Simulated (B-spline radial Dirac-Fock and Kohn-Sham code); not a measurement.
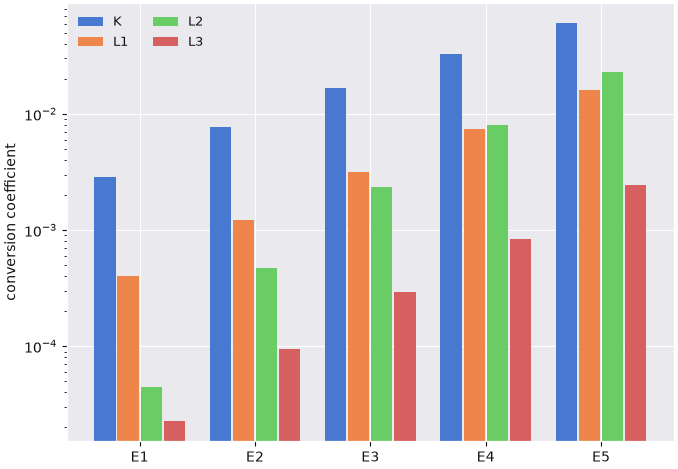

Internal conversion coefficients by shell for electric multipoles at a transition energy of 1000 keV (K and L shells). The figure is for thorium (Z = 90). Computed with a B-spline radial atomic code: a Dirac–Hartree–Slater potential of the neutral atom, no hole, surface-current nucleus.

> Which of the shells shown converts most for E3?

K, with α = 0.0167 out of 0.0226 for those shown.
